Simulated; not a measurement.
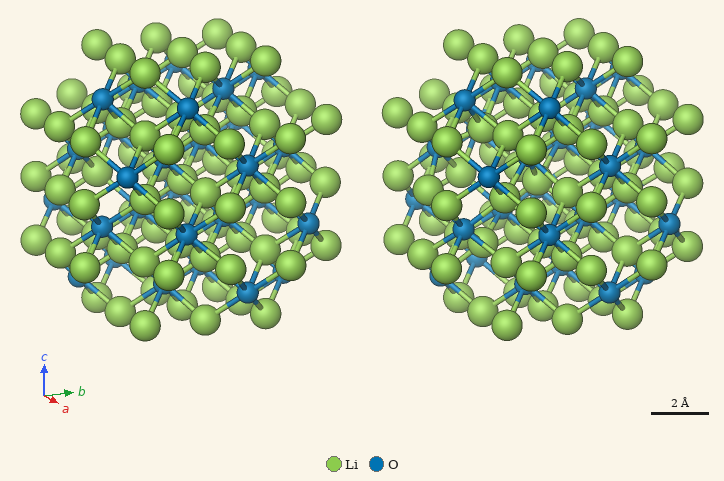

Two geometries of a defect cell of composition Li63O32 (cell charge −1), drawn at one scale. One is the start of a relaxation, the other its converged end. Style: ball-and-stick. Shown: the atoms within 5.8 Å of the atom that moves most (axes of the cell of the calculation (origin shifted)), slightly off an axis.

Theory: DFT, PBEsol, PAW, plane waves. (plane-wave cutoff 420 eV; k-point mesh 1 × 1 × 1; mesh shifted by (0.25, 0.25, 0.25); collinear spin; atoms relaxed in a fixed cell; force threshold 0.03 eV/Å; at most 80 steps)

Which of the two is the end point?

Answer. The right one is the relaxed one. Over 3 geometry steps the energy falls by 1.410 eV per cell of the calculation. The largest force component goes from 1.2 to 0.005 eV/Å. A Li atom moves most: 0.24 Å roughly along −b. By element the largest moves are Li 0.24 Å, O 0.14 Å. The cell doesn't change. Near-neighbour distances that change, for instance: Li–Li 2.209 → 2.500 Å, Li–Li 2.259 → 2.501 Å, Li–Li 2.301 → 2.501 Å, Li–Li 2.336 → 2.502 Å. Among the angles between lasting bonds that change: O–Li–O 109.6° → 127.3°, O–Li–O 112.0° → 127.2°, O–Li–O 110.7° → 100.6°. The program noted that the starting moments weren't kept.

Limits of the set-up: the cell is charged, on a uniform background, and energies carry no finite-size correction.

A run of the PBEsol relaxation behind this (95 atoms in its input) took 4.7 s (wall time) on one NVIDIA GB200 GPU, with 8 threads of Arm Neoverse V2. The command was `dft run in.yaml --threads 8 --pin off --max-ram 118750MiB --runs-dir r --events-out ev --progress --plain --backend cuda --devices 0, --max-vram 170GiB`. The host was shared with other jobs. The program was a development build.
